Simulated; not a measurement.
# Amorphous SiO₂: density of states by PBEsol, PBE, r²SCAN and HSE06

Amorphous SiO₂. The cell has 96 atoms. It was melted and quenched with a classical force field, then relaxed with PBE. The same atoms were then run with PBEsol, PBE, r²SCAN and HSE06, each at the Γ point alone. Each curve has its zero at its own highest filled level.

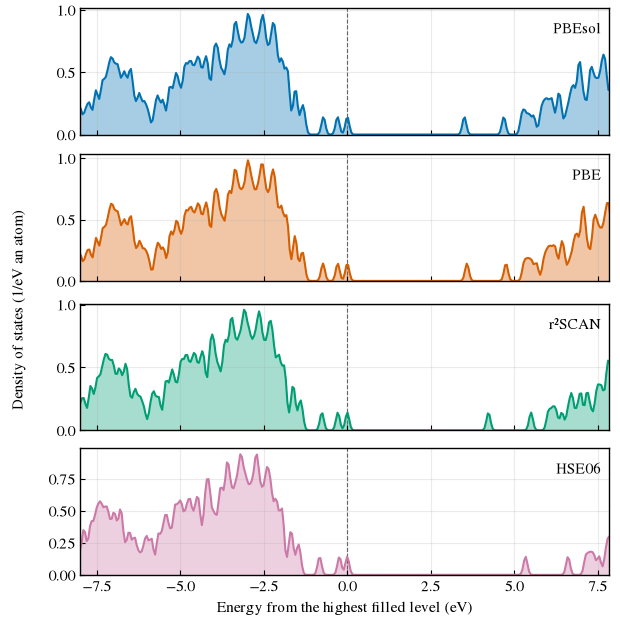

```
functional  gap (eV)
    PBEsol      3.51
       PBE      3.58
    r²SCAN      4.23
     HSE06      5.34
```

The lone PBEsol peak at 3.5 eV is a single level: the Γ point catches only the bottom of that band here and with the other functionals, and more k-points would fill the empty stretch above it. From PBEsol to HSE06 the gap grows by 1.83 eV, from 3.51 to 5.34 eV.

Unless a measurement is named, the values are calculated.

Wall times of the underlying runs (SCF and DOS, SiO2, 96 atoms, k-mesh 1×1×1), all on 4 threads of Arm Neoverse V1, shared host:

| level | cutoff | wall time |
| --- | --- | --- |
| PBE | 420 eV | 17 s |
| HSE06 | 420 eV | 4.6 min |
| r2SCAN | 500 eV | 43 s |
| PBEsol | 420 eV | 18 s |
